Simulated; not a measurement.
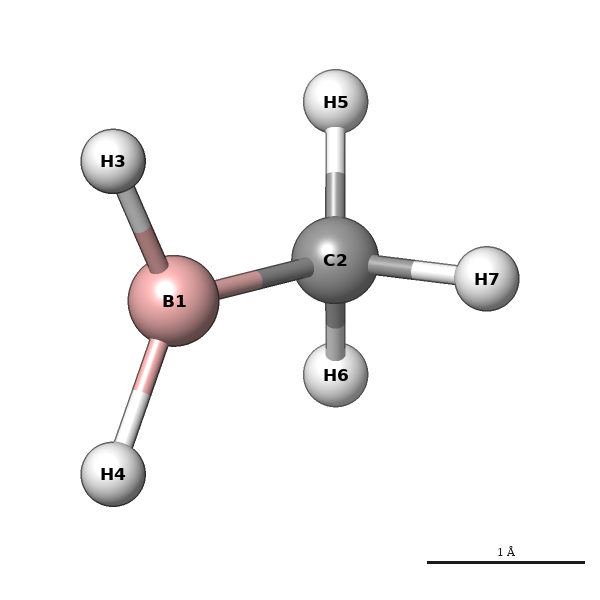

The atoms are numbered. Computed geometry: PBE0-D4/def2-TZVP optimisation.

What are the angles C2–B1–H3, H3–B1–H4, B1–C2–H5, B1–C2–H7, H5–C2–H6, H5–C2–H7?

```json
{"angle": "C2–B1–H3", "degrees": "120.9"}
{"angle": "H3–B1–H4", "degrees": "118.1"}
{"angle": "B1–C2–H5", "degrees": "115.2"}
{"angle": "B1–C2–H7", "degrees": "103.4"}
{"angle": "H5–C2–H6", "degrees": "110.4"}
{"angle": "H5–C2–H7", "degrees": "105.7"}
```

Run time: the PBE0-D4/def2-TZVP relaxation behind this (7 atoms in its input) took 6 s (wall time) on 4 threads of Intel Xeon at 2.5 GHz. The host was shared, so the time is rough. The program was a development build.
